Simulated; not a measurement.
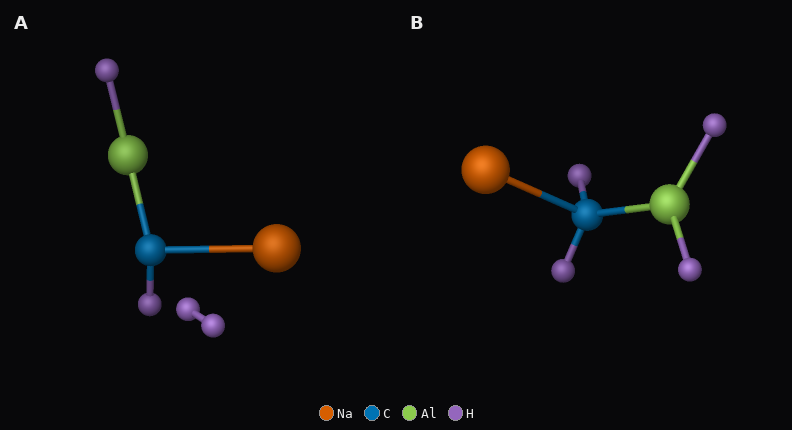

2 stationary structures of one formula. Geometries: PBE0-D4/def2-TZVP. Electronic energies: RHF-CCSD(T) (frozen core)/def2-TZVPP, without zero-point energy. No frequency run is at hand to confirm each as a minimum. Each is one conformer, not always the lowest.

**Which is lowest in energy, and by how much?**

B is lowest (Cs); A lies 260.2 kJ/mol above it (C1).

Give E(B) − E(A) in kJ/mol at these levels too: PBE-D4/def2-TZVPP; r2SCAN-D4/def2-TZVPP; ωB97M-V/def2-TZVPP; PBE0-D4/def2-TZVPP; RHF-CCSD(T) (frozen core)/def2-TZVPP; PBE0-D4/def2-TZVP; B3LYP-D4/def2-TZVPP.

| level | E(B) − E(A) (kJ/mol) |
| --- | --- |
| PBE-D4/def2-TZVPP | −256.9 |
| r2SCAN-D4/def2-TZVPP | −268.9 |
| ωB97M-V/def2-TZVPP | −286.8 |
| PBE0-D4/def2-TZVPP | −282.1 |
| RHF-CCSD(T) (frozen core)/def2-TZVPP | −260.2 |
| PBE0-D4/def2-TZVP | −282.2 |
| B3LYP-D4/def2-TZVPP | −272.9 |

Cost: 14 timed runs behind this (inputs of 7 atoms) took 1.4 to 84 s of wall time each (median 2.5 s), on 2 threads of Intel Xeon Platinum 8488C. The hosts were shared, so the times are rough. The program was a development build.
